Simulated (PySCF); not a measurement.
# Run report: C$_{2}$H$_{8}$FNSi$_{2}$, NMR shielding calculation

- system: C$_{2}$H$_{8}$FNSi$_{2}$
- method: GIAO PBE0/pcSseg-1 NMR shielding, non-relativistic, gas phase (PySCF 2.14.0)

The geometry comes from this level: GFN2-xTB, coordinate held. Figures and captions count atoms from 1; the log counts them from 0 in places.

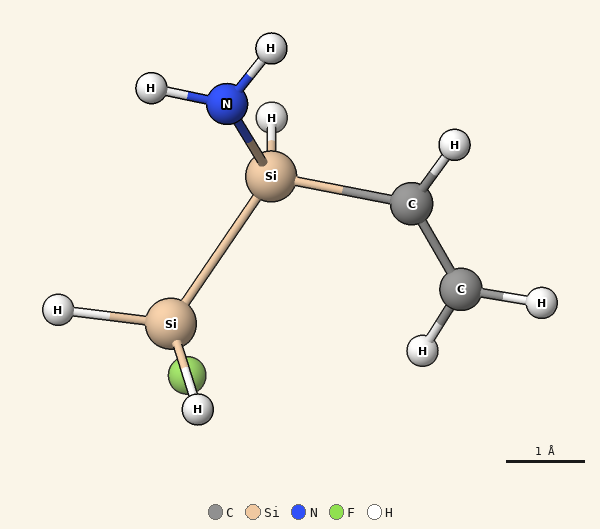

The input geometry (ball-and-stick view, seen at a tilt).

**The input**
```
{"job": {"kind": "nmr", "xc": "PBE0", "basis": "pcSseg-1", "every": 1, "pop": false}, "charge": 0, "multiplicity": 1}
C      2.003686    -0.649542    -0.930667
C      1.498709     0.403596    -0.309127
Si    -0.349854     0.722805    -0.097793
N     -0.480482     1.533315     1.418807
Si    -1.582339    -1.208947     0.086309
F     -1.833562    -1.755375    -1.416963
H      1.370235    -1.414743    -1.352163
H      3.065437    -0.804675    -1.052433
H      2.187539     1.137633     0.093206
H     -0.749943     1.574923    -1.248094
H      0.186037     2.234227     1.693654
H     -1.368470     1.693315     1.861286
H     -2.948645    -1.083467     0.595323
H     -0.964578    -2.366941     0.728892
```

The first line tells a small driver script what to run in PySCF; the rest is the geometry in Å.

Launch command:
```bash
OMP_NUM_THREADS=1 python <driver script> task.json out
```

**What the program printed**
```
coarse grid: 12528 points
cycle   1  E = -813.9718464224  dE =  4.115e-01  |g| = 7.078e-01  |ddm| = 3.332e+00
cycle   2  E = -813.8797992591  dE =  9.205e-02  |g| = 1.035e+00  |ddm| = 1.366e+00
cycle   3  E = -814.0672853117  dE = -1.875e-01  |g| = 7.156e-02  |ddm| = 8.674e-01
cycle   4  E = -814.0681233956  dE = -8.381e-04  |g| = 3.039e-02  |ddm| = 7.775e-02
cycle   5  E = -814.0683193919  dE = -1.960e-04  |g| = 6.692e-03  |ddm| = 2.961e-02
cycle   6  E = -814.0683281453  dE = -8.753e-06  |g| = 2.961e-03  |ddm| = 8.159e-03
final grid: 111840 points
cycle   7  E = -814.1049982907  dE = -1.594e-05  |g| = 8.783e-03  |ddm| = 1.716e-02
cycle   8  E = -814.1049797764  dE =  1.851e-05  |g| = 1.265e-02  |ddm| = 1.654e-02
cycle   9  E = -814.1050149327  dE = -3.516e-05  |g| = 1.025e-03  |ddm| = 9.920e-03
cycle  10  E = -814.1050151858  dE = -2.531e-07  |g| = 2.820e-04  |ddm| = 1.019e-03
cycle  11  E = -814.1050152040  dE = -1.818e-08  |g| = 9.264e-05  |ddm| = 3.015e-04
cycle  12  E = -814.1050152059  dE = -1.975e-09  |g| = 2.044e-05  |ddm| = 8.810e-05
cycle  13  E = -814.1050152060  dE = -1.014e-10  |g| = 4.313e-06  |ddm| = 2.507e-05
```

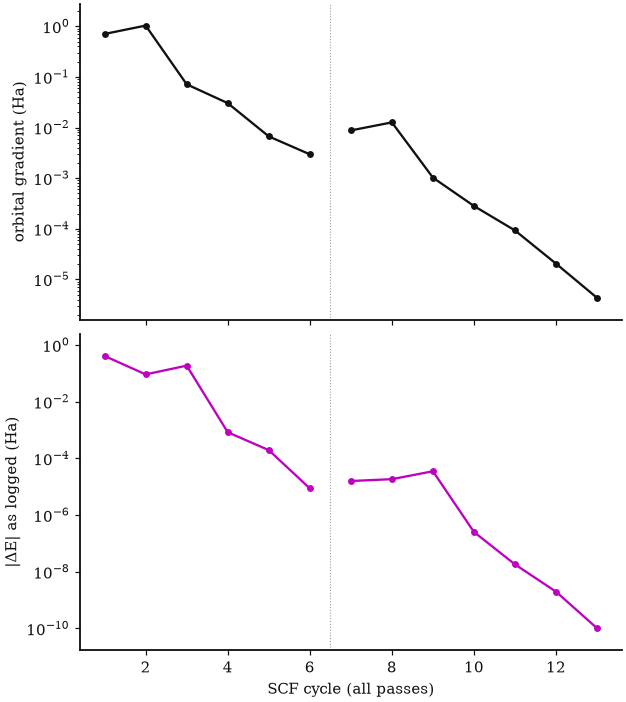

Convergence of the self-consistent field: orbital gradient and size of the energy change against the SCF cycle. The dotted line marks the change from a coarse to the final integration grid. The first 6 cycles use a coarse grid, the final grid takes over at cycle 7, and the field converges after 13 cycles in all.

```
converged SCF energy = -814.1050152060

GIAO shielding tensors (ppm)
atom      isotropic    diamagn.    paramagn.     s11        s22        s33       span
  0 C       45.372     254.906    -209.534    -79.229     49.836    165.511    244.740
  1 C       42.990     262.877    -219.887    -77.280     39.107    167.144    244.425
  2 Si     388.312     880.897    -492.585    360.663    365.853    438.420     77.757
  3 N      266.337     317.450     -51.113    223.386    262.064    313.561     90.175
  4 Si     346.060     877.818    -531.757    279.144    315.936    443.101    163.956
  5 F      435.856     468.461     -32.604    372.581    456.079    478.908    106.327
  6 H       25.402      32.620      -7.218     22.249     24.535     29.421      7.172
  7 H       25.245      29.020      -3.775     22.233     24.706     28.796      6.563
  8 H       25.144      31.621      -6.477     22.384     24.954     28.093      5.709
  9 H       26.011      29.490      -3.479     22.649     24.539     30.845      8.196
 10 H       31.764      31.072       0.692     23.613     28.249     43.430     19.816
 11 H       32.005      30.787       1.219     23.865     28.392     43.759     19.894
 12 H       26.125      28.545      -2.421     22.675     25.541     30.158      7.484
 13 H       26.158      29.427      -3.269     23.508     25.184     29.782      6.274
```

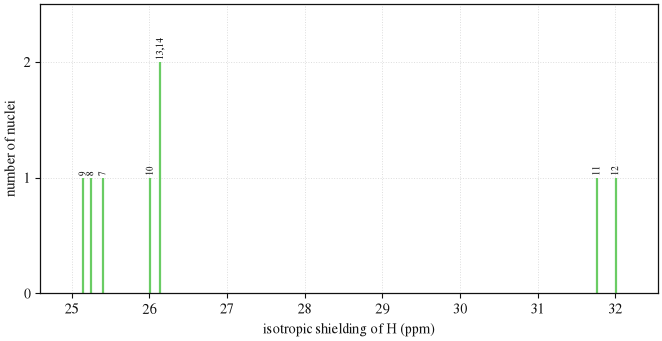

Isotropic shieldings of the hydrogen nuclei in this fixed geometry, labelled by atom number; shielding grows to the right, so chemical shift grows to the left. The least shielded is H9 (25.1 ppm), the most shielded H12 (32.0 ppm).

**Results in brief**

```json
{"quantity": "outcome", "value": "converged"}
{"quantity": "total energy", "value": "−814.105015 hartree"}
{"quantity": "HOMO", "value": "−7.31 eV"}
{"quantity": "LUMO", "value": "−0.74 eV"}
{"quantity": "dipole moment", "value": "2.84 D"}
{"quantity": "isotropic shielding, C", "value": "43.0 to 45.4 ppm"}
{"quantity": "isotropic shielding, Si", "value": "346.1 to 388.3 ppm"}
{"quantity": "isotropic shielding, N", "value": "266.3 ppm"}
{"quantity": "isotropic shielding, F", "value": "435.9 ppm"}
{"quantity": "isotropic shielding, H", "value": "25.1 to 32.0 ppm"}
{"quantity": "hardware", "value": "1 CPU thread, shared host"}
{"quantity": "wall time", "value": "16 s"}
{"quantity": "peak memory", "value": "0.75 GiB"}
```

Hardware used: one thread of Intel Xeon at 2.6 GHz. The machine was shared with other jobs.
